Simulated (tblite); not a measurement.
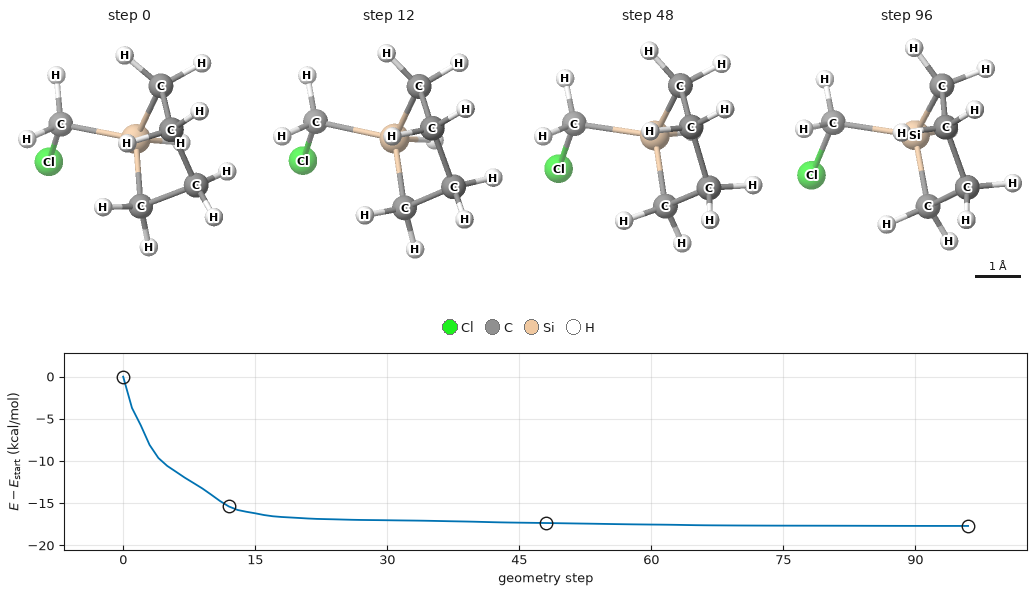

Frames of a relaxation of C$_{5}$H$_{11}$ClSi, marked on the history of the run. Style: ball-and-stick. Shown from a free direction.

The calculation used GFN2-xTB geometry optimisation, gas phase (tblite). 

### Describe the path.

The largest move after the best rigid fit is that of an H atom, 0.70 Å. By element the largest moves are H 0.70 Å, Cl 0.60 Å, C 0.36 Å, Si 0.15 Å. Some distances before and after: C–Si 1.828 → 1.913 Å, C–H 1.133 → 1.087 Å, C–H 1.118 → 1.092 Å, C–Cl 1.802 → 1.784 Å. Among the angles between lasting bonds that change: Si–C–C 94.6° → 103.9°, H–C–H 116.1° → 106.8°, C–C–C 99.0° → 108.1°. Among other motions, torsion angles change about C–C by about 25°, C–Si by about 25°, C–C by about 25°. After 96 geometry steps the energy has fallen by 17.7 kcal/mol. The run took 1.1 s on 1 thread of Intel(R) Xeon(R) Processor @ 2.70GHz, with other jobs on the host. From step 0 to 12: an H atom moves most (0.36 Å), energy −15.4 kcal/mol. From step 12 to 48: an H atom moves most (0.32 Å), energy −1.96 kcal/mol. From step 48 to 96: the Cl atom moves most (0.33 Å), energy −0.35 kcal/mol.

```tsv
step	E − E(0), kcal/mol
0	0.00
1	-3.71
2	-5.77
3	-8.09
4	-9.64
5	-10.57
6	-11.27
7	-11.97
8	-12.61
9	-13.25
10	-13.98
15	-16.19
19	-16.69
24	-16.91
28	-16.99
33	-17.05
37	-17.13
42	-17.25
46	-17.32
51	-17.39
55	-17.46
60	-17.53
64	-17.58
69	-17.63
73	-17.65
78	-17.66
82	-17.67
87	-17.68
91	-17.69
96	-17.69
```
